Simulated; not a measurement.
**Single-point calculation, with input and output: GeBNH5ClO**

The run: single-point calculation of GeBNH5ClO, SMILES OB(Cl)[NH][GeH3]. Method and program: RKS revPBE/cc-pVTZ-DK.

The geometry comes from this level: PBE0-D4/def2-TZVP.

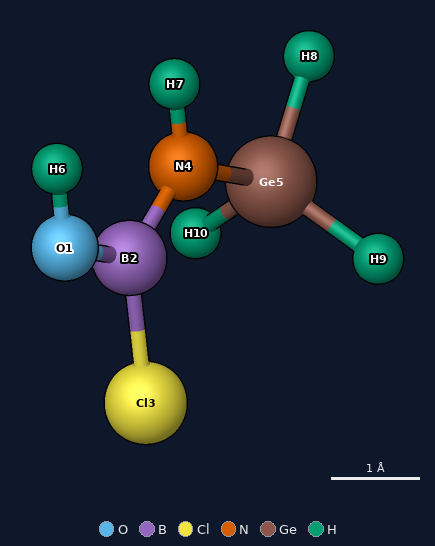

*The structure (ball-and-stick view, seen at a tilt; atoms are numbered from 1 in the order of the input). Sticks mark near contacts.*

Bond lengths as drawn: B–Cl 1.78 Å, B–N 1.40 Å, B–O 1.36 Å, Ge–H 1.53 to 1.54 Å, Ge–N 1.86 Å, H–N 1.01 Å and H–O 0.96 Å.

**Input**
```yaml
crystal:
  periodic: [true, true, true]
  atoms:
    - {symbol: O, position_ang: [-1.511523, -1.981876, 0.607727]}
    - {symbol: B, position_ang: [-0.452226, -1.138672, 0.470591]}
    - {symbol: Cl, position_ang: [1.069392, -1.688952, 1.215982]}
    - {symbol: N, position_ang: [-0.453252, 0.099157, -0.192110]}
    - {symbol: Ge, position_ang: [0.998535, 1.239815, -0.372402]}
    - {symbol: H, position_ang: [-2.319689, -1.665837, 0.198517]}
    - {symbol: H, position_ang: [-1.308779, 0.420586, -0.618081]}
    - {symbol: H, position_ang: [0.455535, 2.436554, -1.171287]}
    - {symbol: H, position_ang: [1.484327, 1.689447, 1.010470]}
    - {symbol: H, position_ang: [2.120880, 0.538576, -1.146507]}
basis:
  gaussian: {orbitals: cc-pVTZ-DK}
hamiltonian: {xc: {name: revPBE}}
output: {forces: true}
```

Run on 4 threads of Arm Neoverse V2, 23 GiB of memory available, shared host.

Launch command:
```bash
dft run in.yaml --threads 4 --pin off --events-out ev --progress --plain --max-ram 10444MiB
```

**Output**
```
Error: YAML parse error: error: line 2 column 3: crystal: missing field `lattice` (a structure is typed as `lattice` and `atoms`, a molecule's as `atoms` in Å alone, or read from a run's directory, `checkpoint`)
 --> <input>:2:3
  |
1 | crystal:
2 |   periodic: [true, true, true]
  |   ^ crystal: missing field `lattice` (a structure is typed as `lattice` and `atoms`, a molecule's as `atoms` in Å alone, or read from a run's directory, `checkpoint`)
3 |   atoms:
4 |     - {symbol: O, position_ang: [-1.511523, -1.981876, 0.607727]}
  |
```

**What the run reported**

```csv
quantity,value
outcome,refused by the program
```

**Diagnosis**

The input was spoiled on purpose: periodic. The program refused the input: “YAML parse error: error: line 2 column 3: crystal: missing field `lattice` (a structure is typed as `lattice` and `atoms`, a molecule's as `atoms` in Å alone, or read from a run's directory, `checkpoint`) --> <input>:2:3 | 1 | crystal: 2 | periodic: [true, true, true] | ^ crystal: missing field `lattice` (a structure …”

The run behind this (10 atoms in its input) lasted 0.05 s of wall time on 4 threads of Arm Neoverse V2. The machine was shared, so the time is rough. The program was a development build.
